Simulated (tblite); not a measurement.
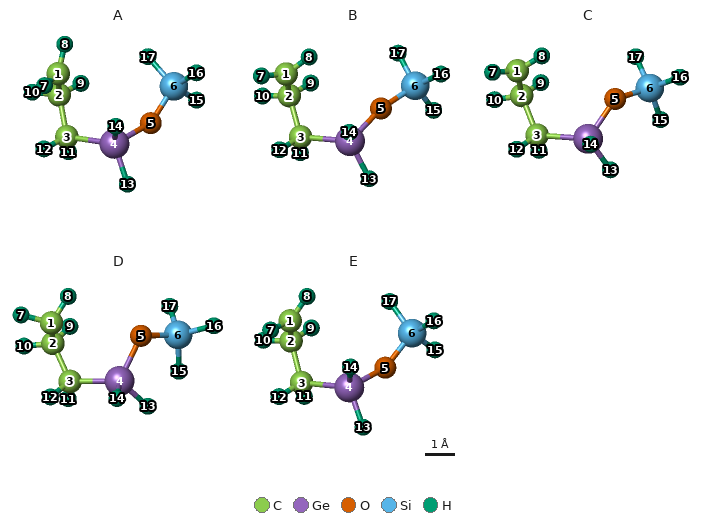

5 geometries from one relaxation of C$_{3}$H$_{11}$GeOSi (multiplicity 2), in shuffled order. The picture is a ball-and-stick view, seen face on.

All numbers below come from GFN2-xTB geometry optimisation, gas phase (tblite 0.8.0). 

Q: Order the frames from highest to lowest energy.

A: D, C, B, E, A. They are steps 0, 16, 42, 75, 145, at +1.510 eV, +0.193 eV, +0.069 eV, +0.028 eV relative to the last. H13 moves most after the best rigid fit: 1.51 Å. By element the largest moves are H 1.51 Å, O 1.49 Å, Ge 0.40 Å, C 0.29 Å, Si 0.25 Å. Near-neighbour distances that change, for instance: O5–Si6 1.733 → 1.618 Å, C3–Ge4 1.908 → 1.986 Å, Ge4–H14 1.577 → 1.511 Å, C1–H7 1.125 → 1.075 Å. Among the angles between lasting bonds that change: Ge4–O5–Si6 108.2° → 150.5°, C2–C1–H7 104.4° → 119.3°, H7–C1–H8 107.4° → 118.3°. Among other motions, groups turn about Ge4–O5 by about 170°, O5–Si6 by about 165°, C3–Ge4 by about 50°. The energy falls by 1.510 eV in 145 geometry steps. The run took 1.1 s on 1 thread of Arm Neoverse V1, on a shared host.
